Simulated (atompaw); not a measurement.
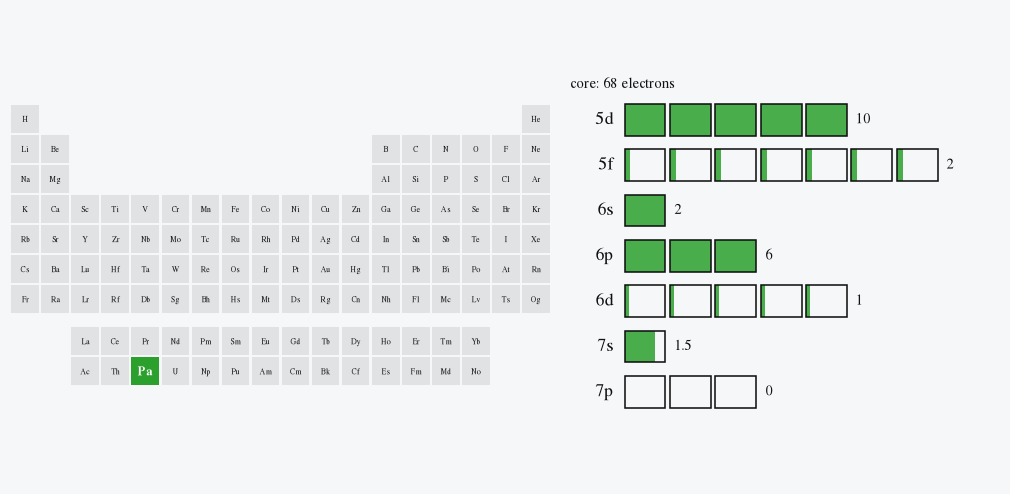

Figure 1. Left, the place of protactinium in the periodic table; right, the valence shells of the reference configuration: a box for each of the 2l + 1 orbitals, shaded by the share of the shell that is filled, with the electron count at the right.

Run report: Pa, pseudopotential generation

Protactinium (Pa, Z = 91), core [Xe] 4f14, reference valence 5d10 5f2 6s2 6p6 6d1 7s1.5 7p0 (an ion of charge +0.5), valence charge 23. Computed at this level: PAW (atompaw) potential, LDA (PW92), scalar-relativistic, made with atompaw 4.2.0.5.

## Input file
```
Pa 91
LDA-PW scalarrelativistic loggrid 2001 logderivrange -9 5 351
7 7 6 5 0 0
7 0 1.5
7 1 0
6 2 1
5 3 2
0 0 0
c
c
c
c
c
v
v
c
c
c
c
v
v
c
c
v
v
c
v
3
3.00 2.65 2.85 2.60
n
n
n
y
6.13
n
custom polynom gramschmidtortho gaussian
bessel
2.10
3.00
2.25
3.00
1.40
1.65
1.80
3.00
```

The lines that ask for output files, and the closing END, are left off the end of the input.

Run as:
```bash
atompaw < Pa.input > Pa.log
```

## Log
```
 Completed calculations for Pa (AE)

 Exchange-correlation type: LDA, Perdew-Wang correlation

 Radial integration grid is logarithmic
 r0 =   7.6178356E-05 h =   6.9322304E-03   n =      2001 rmax =   8.0000000E+01

 Scalar relativistic calculation

 AEatom converged in  34 iterations
   nz     =  91.00
   delta  =       7.834174046459E-15

 All Electron Orbital energies:
  n  l      occupancy      energy
  1  0      2.0000000E+00 -8.3033845E+03
  2  0      2.0000000E+00 -1.5462717E+03
  3  0      2.0000000E+00 -3.8901497E+02
  4  0      2.0000000E+00 -9.8468239E+01
  5  0      2.0000000E+00 -2.1873980E+01
  6  0      2.0000000E+00 -3.5862316E+00
  7  0      1.5000000E+00 -4.9821271E-01
  2  1      6.0000000E+00 -1.2891325E+03
  3  1      6.0000000E+00 -3.1747856E+02
  4  1      6.0000000E+00 -7.5098272E+01
  5  1      6.0000000E+00 -1.4681127E+01
  6  1      6.0000000E+00 -1.8675043E+00
  7  1      0.0000000E+00 -2.3918768E-01
  3  2      1.0000000E+01 -2.5447469E+02
  4  2      1.0000000E+01 -5.1275417E+01
  5  2      1.0000000E+01 -7.0569704E+00
  6  2      1.0000000E+00 -3.7902394E-01
  4  3      1.4000000E+01 -2.5874741E+01
  5  3      2.0000000E+00 -3.9395879E-01

 Total energy
   Total                    :   -54384.31734370996855

 ---
 Completed calculations for Pa (SC)

 Exchange-correlation type: LDA, Perdew-Wang correlation

 Radial integration grid is logarithmic
 r0 =   7.6178356E-05 h =   6.9322304E-03   n =      2001 rmax =   8.0000000E+01

 Scalar relativistic calculation

 SCatom converged in   4 iterations
   nz     =  91.00
   delta  =       5.172169818468E-14

 Valence Electron Orbital energies:
  n  l      occupancy      energy
   6  0      2.0000000E+00 -3.5862316E+00
   7  0      1.5000000E+00 -4.9821271E-01
   6  1      6.0000000E+00 -1.8675043E+00
   7  1      0.0000000E+00 -2.3918768E-01
   5  2      1.0000000E+01 -7.0569704E+00
   6  2      1.0000000E+00 -3.7902394E-01
   5  3      2.0000000E+00 -3.9395878E-01

 Total energy
   Total                    :   -54384.31734369498008
   Valence                  :    -1245.81135349697797

 PAW parameters:
       lmax =            3
         rc =    3.0133648230640806
        irc =         1528
   rc_shape =    2.6598609026590951
    rc_vloc =    2.8507954230830941
    rc_core =    2.6051142603703599
   Vloc: truncated form - Vps(r)=A.sin(qr)/r for r<rc
   Projector type: polynomial pseudization + Gram-Schmidt ortho.
   Gaussian compensation charge shape with gausstol =   1.0000E-04

 Number of basis functions     8
 No.   n  nodes  l      Energy         Cp coeff         Occ
  1    6    5    0   -0.3586232E+01  0.1000000E+01  0.2000000E+01
  2    7    6    0   -0.4982127E+00 -0.1328881E+03  0.1500000E+01
  3    6    4    1   -0.1867504E+01  0.1000000E+01  0.6000000E+01
  4    7    5    1   -0.2391877E+00 -0.3613183E+00  0.0000000E+00
  5    5    2    2   -0.7056970E+01  0.1000000E+01  0.1000000E+02
  6    6    3    2   -0.3790239E+00  0.1051186E+01  0.1000000E+01
  7    5    1    3   -0.3939588E+00  0.1000000E+01  0.2000000E+01
  8  999    2    3    0.6130000E+01  0.3023464E+00  0.0000000E+00

 Eigenvalues of overlap operator (in the basis of projectors):
    1        3.66151508E-01
    2        7.09769083E-01
    3        1.62712286E+00
    4        1.67587936E+00
    5        1.19097093E+01
    6        3.97938361E+01
    7        9.82305184E+01
    8        2.18650486E+03

 Orbital leakage outside PAW augmentation regions
   orb  is_core?  %out_of_sphere
   1 0    T           0.00
   2 0    T           0.00
   3 0    T           0.00
   4 0    T          -0.00
   5 0    T           0.00
   6 0    F           0.67
   7 0    F          76.89
   2 1    T           0.00
   3 1    T           0.00
   4 1    T           0.00
   5 1    T           0.00
   6 1    F           5.00
   7 1    F          93.68
   3 2    T           0.00
   4 2    T           0.00
   5 2    F           0.00
   6 2    F          47.10
   4 3    T           0.00
   5 3    F           6.24

 Summary of PAW energies
   Total valence energy     :  -1245.81120975851627
   Smooth energy            :    228.73076502559502
   One center               :  -1474.54197478411129
   Smooth kinetic           :    104.93016681611934
   Vloc energy              :    104.58549165504529
   Smooth exch-corr         :    -25.66691532094250
   One-center xc            :   -872.45947857612055
```

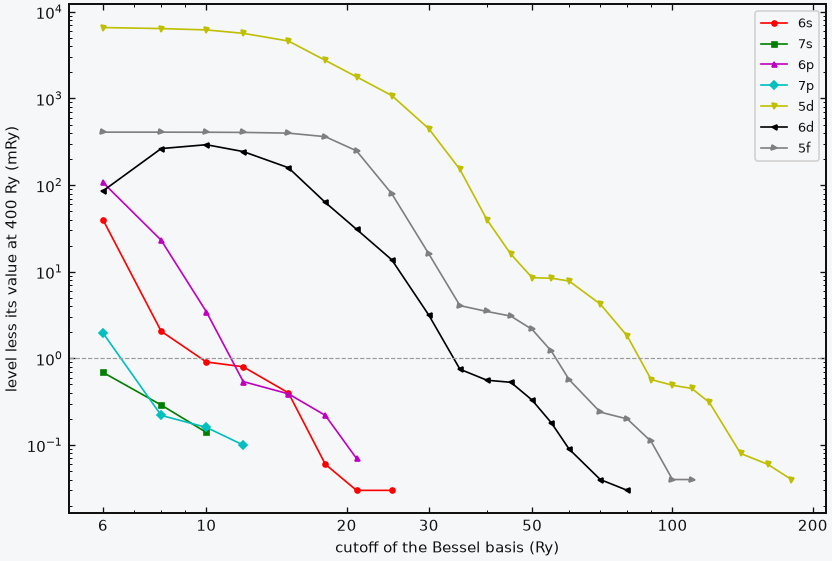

Figure 2. The pseudo-atom Hamiltonian at the reference potential is diagonalised in spherical Bessel functions (20 bohr box) up to the cutoff. Curves: distance of each valence level from its value at 400 Ry.

- Cutoffs from which each level stays within 1 mRy: 6s: 10 Ry; 7s: 6 Ry or less; 6p: 12 Ry; 7p: 8 Ry; 5d: 90 Ry; 6d: 35 Ry; 5f: 60 Ry.
- Hardest occupied shell: 5d: its level needs 90 Ry to come within 1 mRy, against 60 Ry for 5f.
- Cutoffs for 10 and 1 mRy in the occupation-weighted sum of levels: 90 Ry and 140 Ry, on the ladder of cutoffs that was run.

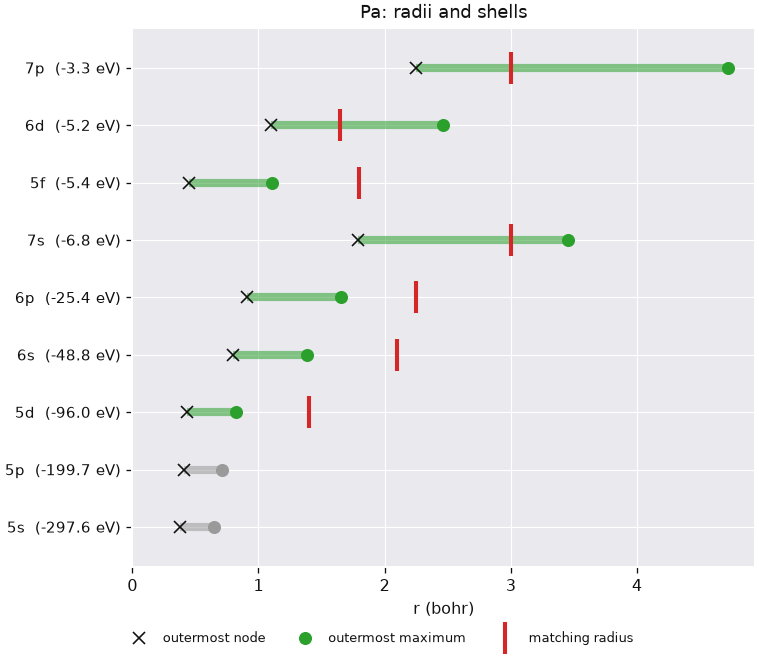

Figure 3. Outer shells of the all-electron reference atom: each bar runs from the outermost node (or the nucleus) to the outermost maximum of u(r); the tick is the radius chosen for the pseudo-wave. Shells without a tick have no pseudo-wave of their own. Levels, nodes and maxima are from ld1.x, scalar-relativistic.

- Radii against the shells: 5d: 1.40 bohr, outside the maximum; 6s: 2.10 bohr, outside the maximum; 6p: 2.25 bohr, outside the maximum; 7s: 3.00 bohr, between node and maximum; 5f: 1.80 bohr, outside the maximum; 6d: 1.65 bohr, between node and maximum; 7p: 3.00 bohr, between node and maximum.

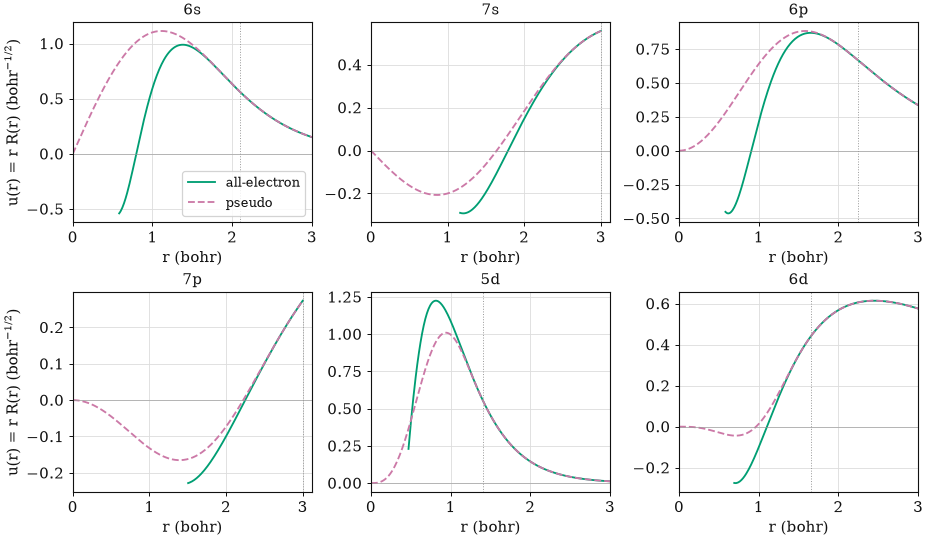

Figure 4. All-electron valence functions (solid) with their pseudo partners (dashed). Dotted lines mark the matching radii. The innermost oscillations of some all-electron curves aren't drawn. Pseudo-waves: 6s has no node; 7s has a node at about 1.6 bohr; 6p has no node; 7p has a node at about 2.2 bohr; 5d has no node; 6d has a node at about 1.0 bohr. A node in 7s, 7p and 6d is allowed, since a lower shell of the same l is also in the valence.

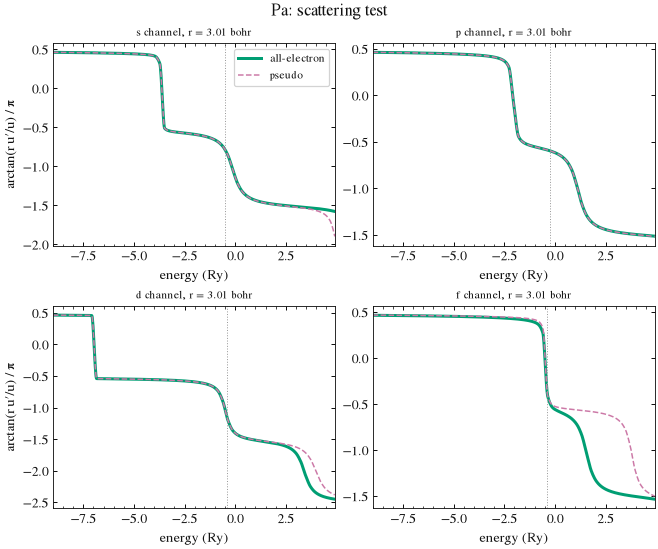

Figure 5. Unwrapped phase arctan(r u′/u) in units of π against energy, all-electron (solid) and pseudo (dashed); the pseudo phase is matched to the all-electron one at the reference energy. Here u = r R(r). A near-vertical step is a level narrower than the spacing of the points behind the curves. The dotted line marks the reference energy of the channel.

- Ghost states: Going away from the reference energies, the phases part by more than π/2 in: f at about 1.6 Ry (above its reference energy, pseudo phase higher). Such a step is either a state that only one of the two atoms has or an ordinary level shifted in energy. The separate test gives: no ghost state below the valence levels in the s, p, d, f channels.
- Range over which the phases agree within 0.05 rad: s: up to about 3.6 Ry; p: over the whole range drawn; d: up to about 2.1 Ry; f: between about -0.4 and -0.3 Ry.
- First channel to depart above its reference energy: the f channel: its phase error passes 0.05 rad 0.1 Ry above its reference energy, against 2.5 Ry for d.

## Key numbers

- outcome: generated
- cutoffs needed: 90 Ry and 140 Ry (the cutoffs, on a coarse ladder, from which the occupation-weighted sum of valence levels, in a spherical-Bessel basis at the reference potential, stays within 10 and 1 mRy of its value at 400 Ry); ghost states and empty shells don't enter this sum
- ghost test: no ghost state below the valence levels in the s, p, d, f channels (spherical-Bessel basis up to 400 Ry, 20 bohr box)
- lowest eigenvalue of the overlap operator S in a Bessel basis (separate test): 0.57 (s channel)
- overlap eigenvalues printed by atompaw (projector basis): 0.366, 0.71, 1.63, 1.68, 11.9, 39.8, 98.2, 2.19e+03
- share of each valence orbital outside the PAW sphere: 6s 1 %, 7s 77 %, 6p 5 %, 7p 94 %, 5d 0 %, 6d 47 %, 5f 6 %
- range over which the phases arctan(r u′/u) at the test radius agree within 0.05 rad (a looser test near the poles than one of phase shifts): s: up to about 3.6 Ry; p: over the whole range computed; d: up to about 2.1 Ry; f: between about -0.4 and -0.3 Ry
- valence energy, all-electron and PAW: −1245.8114 and −1245.8112 Ry
- hardware: 1 CPU thread, shared host
- wall time: 14 s
